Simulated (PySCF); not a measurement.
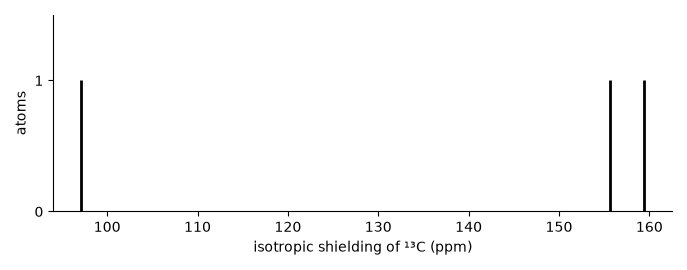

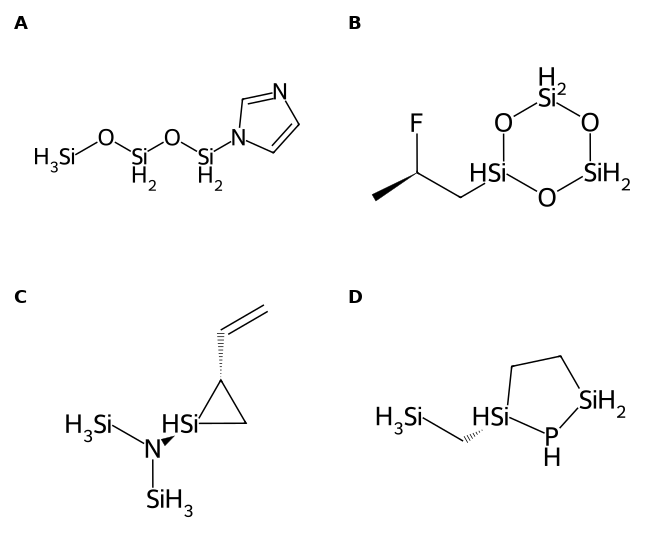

The sticks are computed shieldings of one of the molecules, for one fixed geometry (GFN2-xTB) with near-equal lines merged to their mean. Low shielding means a high chemical shift. Method: GIAO PBE0/pcSseg-1 NMR shielding, non-relativistic, gas phase (PySCF 2.14.0).

**Which molecule gives this pattern?**

B, `C[C@@H](F)C[SiH]1O[SiH2]O[SiH2]O1`. Its 3 C atoms give lines at 97.1, 155.6, 159.4 ppm.

The geometry is semi-empirical. Around P, Si such bond lengths and angles can be off by a tenth of an ångström or more and by several degrees, and values that hang on the shape move with them.

Run times: 4 timed runs behind this (PBE0/pcSseg-1 NMR shielding; inputs of 20 to 21 atoms) took 45 to 64 s of wall time each, on one thread (processor not recorded).
